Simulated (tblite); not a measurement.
# Geometry relaxation, with input and output: C$_{5}$H$_{10}$OSi (part 1 of 2)

System: C$_{5}$H$_{10}$OSi.
Method: GFN2-xTB geometry optimisation, gas phase (tblite 0.8.0).

It belongs to a series of runs on one base structure; here: constitutional isomer.

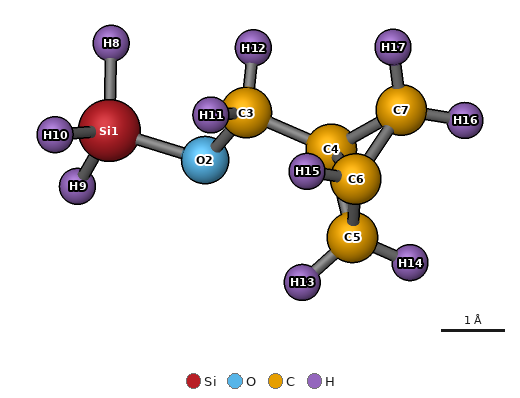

Fig. 1: The input geometry (ball-and-stick view, seen at a tilt; atoms are numbered from 1 in the order of the input). Bond lengths as drawn: C–C 1.48 to 1.54 Å, C–H 1.08 to 1.10 Å, C–O 1.42 Å, H–Si 1.48 to 1.49 Å and O–Si 1.67 Å.

**Input**
```
{"job": {"kind": "relax", "xc": "GFN2-xTB", "basis": "xTB"}, "charge": 0, "multiplicity": 1}
Si     2.880500     0.731400    -0.738300
O      1.376000     0.022400    -0.899200
C      0.479900     0.118600     0.202900
C     -0.773400    -0.620200    -0.164700
C     -1.595800    -0.450300    -1.380900
C     -2.106100     0.148300    -0.128300
C     -1.868400    -1.002100     0.777800
H      3.581500     0.153800     0.434000
H      3.669400     0.511800    -1.969700
H      2.684000     2.186600    -0.501500
H      0.252100     1.175400     0.411100
H      0.903100    -0.337200     1.099300
H     -1.226100     0.220000    -2.148200
H     -2.099600    -1.314700    -1.803300
H     -2.012200     1.195000     0.151400
H     -2.414000    -1.927000     0.611200
H     -1.738000    -0.799700     1.842600
```

The first line tells a small driver script what to run in tblite; the rest is the geometry in Å.

Run as:
```bash
OMP_NUM_THREADS=1 python <driver script> task.json out
```

**Output**
```
step      E/eV     max force
  0    -586.66902    1.497
  1    -586.73203    0.813
  2    -586.77031    0.574
  3    -586.79606    0.539
  4    -586.82292    0.465
  5    -586.84625    0.500
  6    -586.88662    0.549
  7    -586.91564    0.559
  8    -586.93359    0.324
  9    -586.94298    0.251
 10    -586.95128    0.317
 11    -586.96414    0.333
 12    -586.98027    0.329
 13    -586.99420    0.224
 14    -587.00165    0.180
 15    -587.00747    0.203
 16    -587.01415    0.218
 17    -587.02003    0.230
 18    -587.02482    0.175
 19    -587.02867    0.156
 20    -587.03204    0.171
 21    -587.03547    0.181
 22    -587.03898    0.189
 23    -587.04191    0.120
 24    -587.04400    0.122
 25    -587.04568    0.104
 26    -587.04705    0.096
 27    -587.04855    0.087
 28    -587.05030    0.126
 29    -587.05239    0.129
 30    -587.05478    0.119
 31    -587.05738    0.148
 32    -587.05991    0.128
 33    -587.06223    0.107
 34    -587.06436    0.122
 35    -587.06641    0.130
 36    -587.06830    0.115
 37    -587.06975    0.083
 38    -587.07078    0.076
 39    -587.07170    0.071
 40    -587.07266    0.063
 41    -587.07345    0.064
 42    -587.07393    0.045
 43    -587.07424    0.049
 44    -587.07454    0.045
 45    -587.07487    0.040
 46    -587.07509    0.027
 47    -587.07520    0.025
 48    -587.07530    0.026
 49    -587.07542    0.027
 50    -587.07556    0.028
 51    -587.07570    0.027
 52    -587.07580    0.024
 53    -587.07588    0.020
 54    -587.07594    0.017
 55    -587.07600    0.017
 56    -587.07605    0.020
 57    -587.07611    0.022
 58    -587.07619    0.026
 59    -587.07631    0.028
 60    -587.07646    0.032
 61    -587.07660    0.037
 62    -587.07675    0.035
 63    -587.07691    0.032
 64    -587.07712    0.039
 65    -587.07734    0.033
 66    -587.07752    0.027
 67    -587.07764    0.026
 68    -587.07772    0.021
 69    -587.07779    0.020
 70    -587.07786    0.024
 71    -587.07796    0.030
 72    -587.07811    0.032
 73    -587.07831    0.032
 74    -587.07856    0.032
 75    -587.07881    0.033
 76    -587.07901    0.028
 77    -587.07917    0.028
 78    -587.07932    0.028
 79    -587.07947    0.029
 80    -587.07964    0.034
 81    -587.07978    0.050
 82    -587.07994    0.034
 83    -587.08008    0.029
 84    -587.08031    0.032
 85    -587.08053    0.040
 86    -587.08100    0.047
 87    -587.08166    0.055
 88    -587.08247    0.060
 89    -587.08243    0.178
 90    -587.08158    0.193
 91    -587.08384    0.050
 92    -587.08440    0.058
 93    -587.08467    0.196
 94    -587.08704    0.066
 95    -587.08844    0.072
 96    -587.08695    0.337
 97    -587.09293    0.106
 98    -587.09454    0.111
 99    -587.09469    0.268
100    -587.09982    0.112
101    -587.10230    0.114
102    -587.10774    0.234
103    -587.11179    0.105
104    -587.11424    0.128
105    -587.11750    0.156
106    -587.12075    0.157
107    -587.12774    0.144
108    -587.13038    0.228
109    -587.13244    0.139
110    -587.12807    0.355
111    -587.13547    0.094
112    -587.13672    0.084
113    -587.13853    0.090
114    -587.14034    0.072
115    -587.14111    0.065
116    -587.14212    0.064
117    -587.14268    0.050
118    -587.14313    0.047
119    -587.14351    0.053
120    -587.14394    0.050
121    -587.14432    0.051
122    -587.14470    0.045
123    -587.14503    0.049
124    -587.14531    0.040
125    -587.14552    0.032
126    -587.14567    0.026
127    -587.14579    0.030
128    -587.14590    0.027
129    -587.14600    0.027
130    -587.14611    0.025
131    -587.14624    0.029
132    -587.14640    0.021
133    -587.14651    0.017
134    -587.14657    0.013
135    -587.14659    0.012
136    -587.14661    0.009
```

**Trajectory as extended XYZ (Å, eV, eV/Å), 28 of the 137 frames kept, from step=0 to step=136**
```
17
Properties=species:S:1:pos:R:3:forces:R:3 step=0 energy=-586.66902
Si    2.8805    0.7314   -0.7383   -0.3630  -0.1420  -0.1740
O     1.3760    0.0224   -0.8992    1.0630   0.6900   0.7960
C     0.4799    0.1186    0.2029    0.0460  -0.5360  -0.9200
C    -0.7734   -0.6202   -0.1647    0.2180   0.1610   0.6800
C    -1.5958   -0.4503   -1.3809   -0.1400  -0.0500  -0.7610
C    -2.1061    0.1483   -0.1283   -0.0760   0.8050   0.2660
C    -1.8684   -1.0021    0.7778   -0.0670  -0.3030   0.3730
H     3.5815    0.1538    0.4340   -0.1820   0.1070  -0.2140
H     3.6694    0.5118   -1.9697   -0.5400  -0.0810   0.3130
H     2.6840    2.1866   -0.5015    0.0450  -0.3260  -0.0310
H     0.2521    1.1754    0.4111    0.2710  -0.0500  -0.0090
H     0.9031   -0.3372    1.0993    0.2180   0.0280   0.0760
H    -1.2261    0.2200   -2.1482    0.0500   0.0230   0.0130
H    -2.0996   -1.3147   -1.8033   -0.0150  -0.0140   0.1590
H    -2.0122    1.1950    0.1514   -0.6380  -0.4040  -0.1790
H    -2.4140   -1.9270    0.6112    0.0340   0.0800  -0.1480
H    -1.7380   -0.7997    1.8426    0.0750   0.0130  -0.2400
17
Properties=species:S:1:pos:R:3:forces:R:3 step=5 energy=-586.84625
Si    2.9038    0.7519   -0.7236   -0.1680  -0.1070  -0.0110
O     1.4486    0.0486   -0.8488   -0.0620  -0.2660  -0.2330
C     0.5076    0.0941    0.1819    0.0230  -0.0060  -0.0210
C    -0.7779   -0.5919   -0.1550    0.1130   0.0460   0.0810
C    -1.6032   -0.4463   -1.3908    0.0160  -0.0030  -0.0860
C    -2.0987    0.1587   -0.1229   -0.0800   0.2000  -0.0030
C    -1.8731   -1.0066    0.7808    0.1180   0.0090  -0.0540
H     3.5690    0.1671    0.4170    0.3130  -0.0980   0.3780
H     3.5883    0.4851   -1.9573   -0.0370  -0.1560  -0.3390
H     2.6942    2.1651   -0.5015    0.0430   0.4600   0.0960
H     0.3012    1.1465    0.4012    0.0390   0.2650   0.0910
H     0.9303   -0.3350    1.0903    0.1050  -0.2160   0.1990
H    -1.2169    0.2231   -2.1537   -0.0880  -0.0830   0.0360
H    -2.1089   -1.3222   -1.7838    0.0290   0.0340   0.0310
H    -2.1299    1.1977    0.1394   -0.3840  -0.0440  -0.0460
H    -2.4149   -1.9261    0.5861    0.0520   0.0270  -0.0230
H    -1.7265   -0.7977    1.8370   -0.0310  -0.0630  -0.0950
17
Properties=species:S:1:pos:R:3:forces:R:3 step=10 energy=-586.95128
Si    2.9219    0.7578   -0.7080    0.1110   0.0120   0.0600
O     1.4874    0.0072   -0.8413   -0.1030  -0.0030   0.0450
C     0.5491    0.0871    0.1906   -0.0620   0.1130   0.1760
C    -0.7734   -0.5267   -0.1437    0.0060   0.1090  -0.0980
C    -1.6041   -0.4382   -1.3881    0.0440   0.0090   0.0110
C    -2.0996    0.1802   -0.1248   -0.0840  -0.0650  -0.0150
C    -1.8627   -0.9987    0.7633   -0.0330   0.0180   0.0010
H     3.6230    0.1801    0.4615   -0.0040   0.1880  -0.2070
H     3.4822    0.4243   -2.0048    0.0150   0.0180   0.0380
H     2.7250    2.2131   -0.4829    0.0880  -0.3030  -0.0350
H     0.3792    1.1551    0.4146    0.1260  -0.0510   0.1060
H     0.9669   -0.3770    1.0991   -0.1260  -0.0090  -0.0900
H    -1.2304    0.2135   -2.1659   -0.0750   0.0410  -0.0640
H    -2.1066   -1.3260   -1.7569    0.1120  -0.0400   0.0070
H    -2.3472    1.1904    0.1142   -0.0470   0.0440  -0.0070
H    -2.3930   -1.9189    0.5510    0.0890  -0.0940  -0.0540
H    -1.7248   -0.8116    1.8184   -0.0600   0.0120   0.1270
17
Properties=species:S:1:pos:R:3:forces:R:3 step=15 energy=-587.00747
Si    2.9293    0.7228   -0.7186   -0.0200  -0.0250  -0.1100
O     1.4816   -0.0088   -0.8125    0.0460   0.1120   0.0650
C     0.5530    0.1144    0.2261    0.0180  -0.0570  -0.0370
C    -0.7857   -0.4359   -0.1323   -0.0560   0.0150   0.0610
C    -1.5974   -0.4216   -1.3897   -0.1000   0.0130   0.0020
C    -2.1398    0.1878   -0.1335   -0.0210  -0.0540  -0.0090
C    -1.8598   -0.9871    0.7558   -0.0290  -0.0160  -0.0330
H     3.6898    0.2518    0.4355    0.1100  -0.1660   0.0410
H     3.4353    0.3917   -2.0292    0.0870  -0.0650  -0.0890
H     2.7803    2.1570   -0.4822   -0.0650   0.1710  -0.0640
H     0.4723    1.1789    0.4912   -0.0450  -0.0030   0.0980
H     0.9352   -0.4263    1.0993   -0.0200   0.0150   0.1360
H    -1.2804    0.2256   -2.1979    0.0020   0.0720   0.0890
H    -2.0432   -1.3468   -1.7384    0.0780  -0.0680   0.0080
H    -2.4972    1.1701    0.0858    0.0000   0.0030  -0.0070
H    -2.3206   -1.9393    0.5113    0.0600  -0.0040  -0.0110
H    -1.7597   -0.8222    1.8255   -0.0440   0.0590  -0.1380
17
Properties=species:S:1:pos:R:3:forces:R:3 step=20 energy=-587.03204
Si    2.9462    0.7168   -0.7391    0.0610   0.0510   0.0510
O     1.4835    0.0125   -0.7818   -0.0060  -0.0290   0.0120
C     0.5506    0.1237    0.2535   -0.0270   0.0670   0.0910
C    -0.7998   -0.3954   -0.1224    0.0740  -0.0730  -0.0590
C    -1.6053   -0.4151   -1.3890    0.1330   0.0000   0.0060
C    -2.1695    0.1822   -0.1405   -0.0370   0.0650  -0.0220
C    -1.8686   -0.9877    0.7425    0.0370  -0.0050   0.0090
H     3.7399    0.2352    0.4077   -0.0400  -0.0390  -0.1620
H     3.4467    0.3603   -2.0573   -0.0480  -0.0080   0.1080
H     2.7863    2.1626   -0.5119    0.0260  -0.0290  -0.0850
H     0.4907    1.1805    0.5556   -0.0710   0.0350   0.0260
H     0.9088   -0.4383    1.1284    0.0080  -0.0130  -0.0270
H    -1.3051    0.2538   -2.1845    0.0040  -0.0080  -0.0170
H    -1.9912   -1.3715   -1.7322    0.0100   0.0930  -0.0220
H    -2.5521    1.1584    0.0725   -0.0450  -0.0840  -0.0160
H    -2.2768   -1.9594    0.4901   -0.0450  -0.0100  -0.0030
H    -1.7912   -0.8066    1.8047   -0.0340  -0.0130   0.1110
17
Properties=species:S:1:pos:R:3:forces:R:3 step=25 energy=-587.04568
Si    2.9525    0.7233   -0.7438   -0.0630  -0.0240  -0.0120
O     1.4858    0.0273   -0.7488   -0.0700   0.0520   0.0080
C     0.5483    0.1400    0.2839   -0.0180  -0.0160   0.0110
C    -0.7959   -0.3806   -0.1137   -0.0300   0.0450   0.0520
C    -1.5827   -0.4072   -1.3891   -0.0330   0.0110  -0.0070
C    -2.1775    0.1749   -0.1483    0.0390  -0.0050   0.0330
C    -1.8674   -0.9892    0.7396   -0.0300  -0.0210   0.0060
H     3.7706    0.2042    0.3552    0.0350   0.0120   0.0320
H     3.4372    0.3330   -2.0520   -0.0330  -0.0160  -0.0520
H     2.7997    2.1711   -0.5572    0.0570   0.0080  -0.0100
H     0.4797    1.1926    0.6035    0.0080  -0.0310  -0.0150
H     0.8981   -0.4473    1.1449    0.0170   0.0530   0.0340
H    -1.3097    0.2728   -2.1840    0.1030   0.0080  -0.0070
H    -1.9565   -1.3630   -1.7389    0.0120  -0.0220  -0.0560
H    -2.6076    1.1309    0.0588    0.0100  -0.0100  -0.0080
H    -2.2613   -1.9659    0.4790   -0.0140  -0.0040   0.0200
H    -1.8203   -0.8047    1.8071    0.0100  -0.0390  -0.0300
17
Properties=species:S:1:pos:R:3:forces:R:3 step=30 energy=-587.05478
Si    2.9422    0.7166   -0.7524    0.0530   0.0020  -0.0440
O     1.4606    0.0564   -0.7302    0.0780  -0.0360  -0.0210
C     0.5372    0.1501    0.3142    0.0260   0.0420  -0.0380
C    -0.8029   -0.3682   -0.0953    0.0160  -0.0930  -0.0030
C    -1.5669   -0.3980   -1.3897    0.0780  -0.0190   0.0490
C    -2.1821    0.1710   -0.1489   -0.0830  -0.0490  -0.0670
C    -1.8774   -0.9981    0.7379   -0.0240   0.0100  -0.0230
H     3.7977    0.1945    0.3221   -0.0660   0.0300   0.0050
H     3.4044    0.3066   -2.0650   -0.0730  -0.0200  -0.0330
H     2.8400    2.1735   -0.5944    0.0280  -0.0270   0.0210
H     0.4716    1.1984    0.6353   -0.0570   0.0930   0.0480
H     0.8995   -0.4319    1.1737   -0.0150  -0.0120  -0.0140
H    -1.2645    0.2837   -2.1767    0.0100   0.0010   0.0960
H    -1.9222   -1.3542   -1.7654    0.0310   0.0450   0.0520
H    -2.6460    1.1119    0.0481    0.0200   0.0420   0.0220
H    -2.2606   -1.9777    0.4761   -0.0040  -0.0160  -0.0430
H    -1.8376   -0.8226    1.8066   -0.0200   0.0070  -0.0080
17
Properties=species:S:1:pos:R:3:forces:R:3 step=35 energy=-587.06641
Si    2.9398    0.7106   -0.7790   -0.0050   0.0000   0.0190
O     1.4436    0.0910   -0.7059   -0.0420   0.0220   0.0430
C     0.5236    0.1760    0.3446   -0.0370  -0.0110   0.0510
C    -0.8067   -0.3777   -0.0670    0.0200   0.0760  -0.0160
C    -1.5269   -0.3930   -1.3797   -0.0100   0.0100  -0.0270
C    -2.1981    0.1518   -0.1593    0.0990   0.0600   0.0590
C    -1.8995   -1.0149    0.7321    0.0570  -0.0260   0.0090
H     3.8041    0.1862    0.2850   -0.0330  -0.0020   0.0090
H     3.3407    0.2663   -2.1003   -0.0530  -0.0190  -0.0300
H     2.9011    2.1704   -0.6367    0.0000   0.0050   0.0060
H     0.4312    1.2243    0.6783    0.0110  -0.0570  -0.0870
H     0.8969   -0.4036    1.2019    0.0060   0.0120  -0.0140
H    -1.1891    0.3061   -2.1331   -0.0230   0.0350  -0.0200
H    -1.8691   -1.3372   -1.7880    0.0320  -0.0480   0.0160
H    -2.6595    1.0963    0.0420    0.0560  -0.0500  -0.0130
H    -2.2673   -1.9982    0.4601    0.0150  -0.0060  -0.0350
H    -1.8718   -0.8423    1.8010   -0.0940   0.0000   0.0290
17
Properties=species:S:1:pos:R:3:forces:R:3 step=40 energy=-587.07266
Si    2.9361    0.7060   -0.7922   -0.0460  -0.0010  -0.0050
O     1.4333    0.1115   -0.6847    0.0130  -0.0210  -0.0320
C     0.5188    0.1882    0.3688    0.0520   0.0050  -0.0280
C    -0.8027   -0.3671   -0.0509   -0.0030  -0.0480   0.0380
C    -1.5036   -0.3859   -1.3754    0.0020   0.0090   0.0220
C    -2.1902    0.1491   -0.1585   -0.0290  -0.0510  -0.0220
C    -1.8997   -1.0248    0.7283   -0.0390   0.0150  -0.0080
H     3.8039    0.1827    0.2668    0.0070  -0.0330   0.0110
H     3.2792    0.2357   -2.1234   -0.0220   0.0100   0.0250
H     2.9373    2.1677   -0.6587   -0.0140   0.0040  -0.0130
H     0.4202    1.2352    0.6896    0.0140   0.0460   0.0310
H     0.8970   -0.3920    1.2212    0.0140   0.0230   0.0400
H    -1.1639    0.3251   -2.1172   -0.0220  -0.0090  -0.0280
H    -1.8248   -1.3358   -1.7895    0.0180   0.0060   0.0090
H    -2.6735    1.0806    0.0353    0.0150   0.0490   0.0160
H    -2.2569   -2.0076    0.4366    0.0360   0.0210  -0.0140
H    -1.9175   -0.8567    1.7999    0.0030  -0.0240  -0.0410
17
Properties=species:S:1:pos:R:3:forces:R:3 step=45 energy=-587.07487
Si    2.9281    0.7037   -0.7954    0.0270  -0.0070   0.0000
O     1.4253    0.1145   -0.6817   -0.0070  -0.0050   0.0180
C     0.5188    0.1957    0.3775   -0.0270   0.0090   0.0210
C    -0.8010   -0.3688   -0.0404    0.0010   0.0330  -0.0230
C    -1.4921   -0.3835   -1.3716    0.0080  -0.0050  -0.0050
C    -2.1915    0.1445   -0.1607   -0.0030   0.0390   0.0010
C    -1.9056   -1.0290    0.7249    0.0210  -0.0060  -0.0100
H     3.7998    0.1726    0.2595   -0.0170  -0.0090  -0.0150
H     3.2539    0.2281   -2.1281   -0.0010   0.0040   0.0040
H     2.9452    2.1664   -0.6709   -0.0230  -0.0080   0.0000
H     0.4179    1.2453    0.6963    0.0130   0.0000  -0.0120
H     0.9012   -0.3759    1.2352    0.0100   0.0160  -0.0010
H    -1.1580    0.3298   -2.1147    0.0100  -0.0170   0.0150
H    -1.8030   -1.3353   -1.7890   -0.0060   0.0030   0.0060
H    -2.6617    1.0837    0.0372    0.0010  -0.0150  -0.0030
H    -2.2477   -2.0123    0.4230   -0.0150  -0.0230  -0.0160
H    -1.9366   -0.8676    1.7952    0.0080  -0.0110   0.0180
17
Properties=species:S:1:pos:R:3:forces:R:3 step=50 energy=-587.07556
Si    2.9273    0.7016   -0.7970   -0.0210  -0.0050   0.0080
O     1.4244    0.1145   -0.6752   -0.0020  -0.0030  -0.0050
C     0.5181    0.2015    0.3840    0.0090   0.0030  -0.0100
C    -0.8006   -0.3628   -0.0373    0.0010  -0.0130   0.0200
C    -1.4875   -0.3819   -1.3699    0.0030   0.0060   0.0030
C    -2.1912    0.1463   -0.1609    0.0130  -0.0210   0.0080
C    -1.9049   -1.0315    0.7212   -0.0080   0.0000   0.0090
H     3.7971    0.1638    0.2539    0.0110  -0.0020   0.0030
H     3.2417    0.2242   -2.1303    0.0150  -0.0030  -0.0230
H     2.9416    2.1644   -0.6760   -0.0080  -0.0060   0.0080
H     0.4210    1.2528    0.6972   -0.0060   0.0040  -0.0050
H     0.9047   -0.3659    1.2426   -0.0250   0.0090   0.0040
H    -1.1499    0.3287   -2.1124    0.0080   0.0140  -0.0140
H    -1.7971   -1.3344   -1.7864    0.0010  -0.0010   0.0060
H    -2.6658    1.0824    0.0365   -0.0110   0.0050   0.0010
H    -2.2466   -2.0147    0.4129    0.0140   0.0210  -0.0050
H    -1.9394   -0.8770    1.7933    0.0050  -0.0070  -0.0080
17
Properties=species:S:1:pos:R:3:forces:R:3 step=55 energy=-587.07600
Si    2.9251    0.6967   -0.7987    0.0080   0.0000  -0.0090
O     1.4224    0.1111   -0.6735    0.0070  -0.0150   0.0010
C     0.5175    0.2059    0.3857    0.0000  -0.0020  -0.0020
C    -0.7997   -0.3600   -0.0343   -0.0010   0.0050  -0.0060
C    -1.4842   -0.3798   -1.3684   -0.0070   0.0030   0.0000
C    -2.1901    0.1469   -0.1596   -0.0100   0.0070  -0.0010
C    -1.9037   -1.0322    0.7205    0.0010   0.0000  -0.0020
H     3.7978    0.1594    0.2509    0.0040   0.0000  -0.0060
H     3.2430    0.2243   -2.1349   -0.0030   0.0030   0.0130
H     2.9334    2.1591   -0.6743    0.0010  -0.0010   0.0050
H     0.4224    1.2588    0.6943   -0.0080   0.0030  -0.0150
H     0.8983   -0.3583    1.2485    0.0080   0.0050   0.0070
H    -1.1467    0.3297   -2.1129   -0.0010   0.0010   0.0110
H    -1.7933   -1.3339   -1.7817    0.0070   0.0040  -0.0080
H    -2.6684    1.0816    0.0368   -0.0030  -0.0040   0.0030
H    -2.2415   -2.0134    0.4049   -0.0010  -0.0130   0.0030
H    -1.9392   -0.8840    1.7928   -0.0030   0.0040   0.0040
17
Properties=species:S:1:pos:R:3:forces:R:3 step=60 energy=-587.07646
Si    2.9245    0.6925   -0.8004   -0.0080  -0.0060   0.0250
O     1.4255    0.0971   -0.6705   -0.0030   0.0100   0.0160
C     0.5172    0.2086    0.3851   -0.0060   0.0080   0.0060
C    -0.8004   -0.3580   -0.0317   -0.0030  -0.0100   0.0050
C    -1.4828   -0.3754   -1.3662    0.0050  -0.0050   0.0000
C    -2.1914    0.1475   -0.1571    0.0050  -0.0260  -0.0040
C    -1.9037   -1.0347    0.7198    0.0020  -0.0050  -0.0020
H     3.8015    0.1532    0.2440    0.0120   0.0030   0.0010
H     3.2416    0.2244   -2.1366    0.0020  -0.0030  -0.0180
H     2.9260    2.1543   -0.6684    0.0010  -0.0040  -0.0010
H     0.4176    1.2658    0.6771    0.0270   0.0090  -0.0140
H     0.8962   -0.3417    1.2581   -0.0080   0.0070  -0.0080
H    -1.1406    0.3350   -2.1072   -0.0130   0.0150  -0.0020
H    -1.7864   -1.3297   -1.7826   -0.0100   0.0030  -0.0100
H    -2.6745    1.0797    0.0403    0.0060  -0.0080   0.0040
H    -2.2372   -2.0167    0.3993   -0.0030   0.0130   0.0180
H    -1.9401   -0.8900    1.7932   -0.0060  -0.0030  -0.0180
```

Run time: the GFN2-xTB geometry optimisation behind this (17 atoms in its input) needed 1.4 s (wall time) on one thread of Arm Neoverse N1, with a peak memory of 0.18 GiB. The host was shared with other jobs.
